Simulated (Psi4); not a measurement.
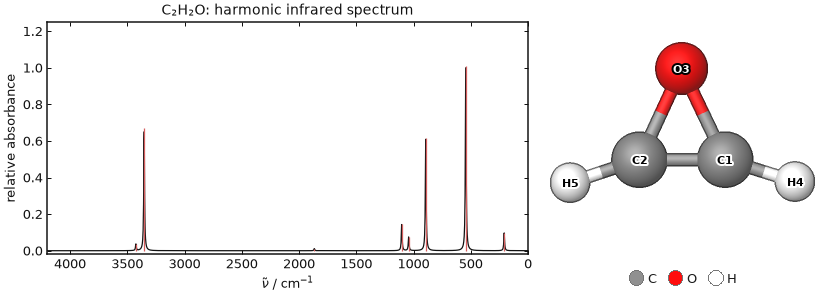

Infrared spectrum of C₂H₂O, SMILES C1=CO1. Unscaled harmonic wavenumbers and double-harmonic intensities, ωB97X-D/pcseg-1 (dispersion in the functional's name) in Psi4, at a geometry relaxed at this level, isolated molecule. Lorentzian lines of 8 cm⁻¹ full width. Close modes add up in the curve.

**Which lines are the most intense?**

543.9 cm⁻¹ (96.3 km/mol), 3352.7 cm⁻¹ (63.8 km/mol) and 893.4 cm⁻¹ (58.9 km/mol).

**Which is the highest mode?**

3424.7 cm⁻¹ (3.4 km/mol).

**List the modes.**

```csv
cm⁻¹,km/mol
208.3,9.3
543.9,96.3
680.8,0.0
893.4,58.9
1042.5,7.1
1103.3,14.0
1866.6,1.1
3352.7,63.8
3424.7,3.4
```

Known limits of this run: double-zeta basis.

Timing: the Psi4 run behind this (5 atoms in its input) took 86 s (wall time) on one thread of AMD EPYC 7B13 (Zen 3). The host was shared with other jobs, which can slow a run.
